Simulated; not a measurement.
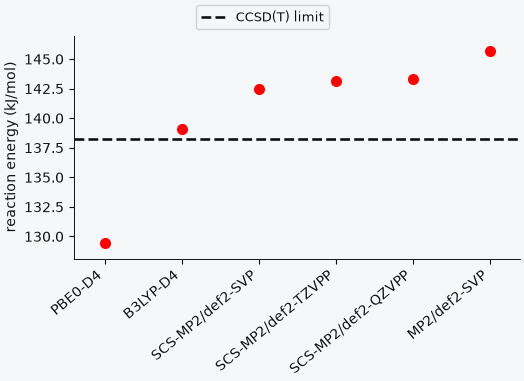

Electronic reaction energy of GaAlH₄O ([AlH2][O][GaH2]) + H₂ ([H][H]) → AlH₃ ([AlH3]) + GaH₃O ([OH][GaH2]) (SMILES in brackets) at several levels (functionals in def2-TZVPP unless a basis is named), isolated molecules at PBE0-D4 triple-zeta geometries, minima by their frequencies, no zero-point or thermal terms. The line is frozen-core CCSD(T) at the basis limit (MP2 extrapolated from triple and quadruple zeta, plus CCSD(T) less MP2 in a smaller set). The distance of SCS-MP2/def2-SVP, SCS-MP2/def2-TZVPP, SCS-MP2/def2-QZVPP and MP2/def2-SVP to the limit includes basis error.

What do zero-point energy and temperature add?

Answer. Zero-point change 11.8 kJ/mol; at 298.15 K and 1 bar the CCSD(T) limit plus thermal terms gives an enthalpy of reaction of 145.3 and a free energy of 141.6 kJ/mol (harmonic PBE0-D4 modes, ideal gas).

What range do the values span, the line included?

Answer. From 129.4 kJ/mol (PBE0-D4) to 145.7 kJ/mol (MP2/def2-SVP).

Note: no scalar relativity up to krypton; outer-core shells are correlated without core-valence functions, which makes the correlated values less sure.
